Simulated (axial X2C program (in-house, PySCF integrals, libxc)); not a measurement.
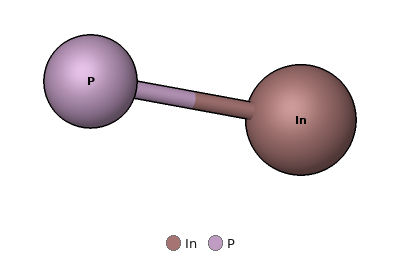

Fig. 1: The molecule at the reference distance of 2.435 Å.

**Run report: InP, relativistic diatomic calculation**

InP, single determinant with Ω = 1 (not the lowest found). The distance is the PBE0 minimum at charge 0. Computed at this level: expectation values, HF and Kohn-Sham, two-component X2C with atomic mean-field Coulomb and Gaunt terms, In dyall-cv3z, P dyall-v3z (cores contracted) (axial X2C program (in-house, PySCF integrals, libxc)).

## Output
```
two-component X2C + atomic mean field  PBE0
basis functions 175  fitting functions 942  grid points 5082
iter        total energy     max residual
   1      -6219.223062677     3.63e+00
   2      -6220.177558789     1.02e-02
   3      -6220.177570366     1.21e-02
   4      -6220.180689936     5.71e-04
   5      -6220.180702240     1.90e-04
   6      -6220.180705689     1.08e-04
   7      -6220.180707101     9.29e-05
   8      -6220.180708736     7.38e-05
   9      -6220.180710755     3.51e-05
  10      -6220.180711272     1.10e-05
  11      -6220.180711298     4.82e-06
  12      -6220.180711299     8.68e-07
converged
one-electron -8879.41735253  Coulomb 2686.93493417  exact exchange -45.31479039  xc functional -138.79088068  nuclear repulsion 159.73110884  atomic mean-field constant -3.32373072
```

## Expectation values by level of theory

```
                                             quantity    PBE0     HF    BP86   TPSSh    LDA
effective field for an electron dipole moment (GV/cm)  −0.751  −7.88  −0.679  −0.392  −1.09
           field gradient at the first nucleus (a.u.)   −6.22  −6.55   −5.96   −6.15  −5.96
          field gradient at the second nucleus (a.u.)   −2.03  −1.87   −2.09   −2.03  −2.06
                           A∥/gI, first nucleus (MHz)   −31.2   41.4   −47.3   −17.2  −68.0
                          A∥/gI, second nucleus (MHz)    −182   −158    −175    −133   −174
```

Each column comes from one determinant with 2 or more unpaired spinors, which can mix states, in a basis with contracted cores. The levels disagree widely: the effective field runs from −7.88 to −0.392 GV/cm and A∥/gI at the first nucleus runs from −68.0 to 41.4 MHz. They may not all have settled in the same state, and these values aren't reliable properties of the molecule.

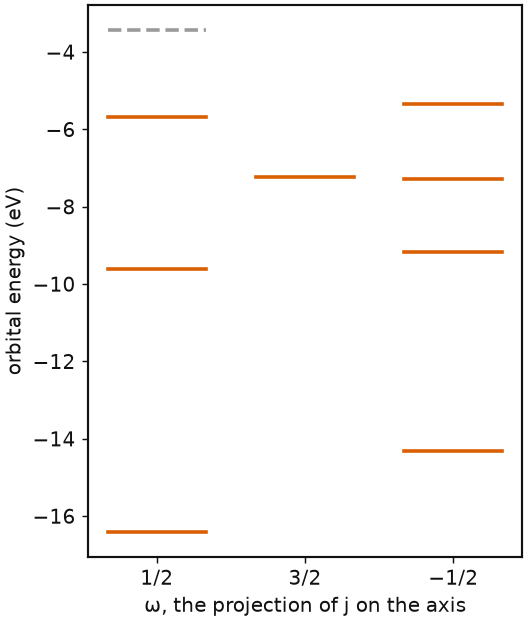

Fig. 2: Orbital energies (PBE0) near the frontier at 2.44 Å, filled (solid) and empty (dashed). The highest filled spinor (−1/2; 43 % P p, 33 % In p) lies at −5.35 eV, the lowest empty one (1/2; 63 % P p, 32 % In p) at −3.43 eV.

## Input
```
{"zs": [49, 15], "q": 0, "bas": ["dyall-cv3z", "dyall-v3z"], "r0": 2.38, "levels": ["PBE0", "HF", "BP86", "TPSSh", "LDA"], "nst": 3}
```

The line is the task of a batch: nuclear charges, charge, bases, the levels to run, a first guess of the distance and further settings. This report covers the levels named above. The log is that of the reference distance.

Launched within a batch (the task file carries these settings):
```bash
python <driver script> task.json out
```

## Results in brief

| quantity | value |
| --- | --- |
| outcome | converged; the levels of theory disagree widely |
| hardware | 1 thread of Arm Neoverse V1, 112 GiB of memory available, shared host |
| wall time | 5.2 s |
| peak memory | 0.33 GiB |
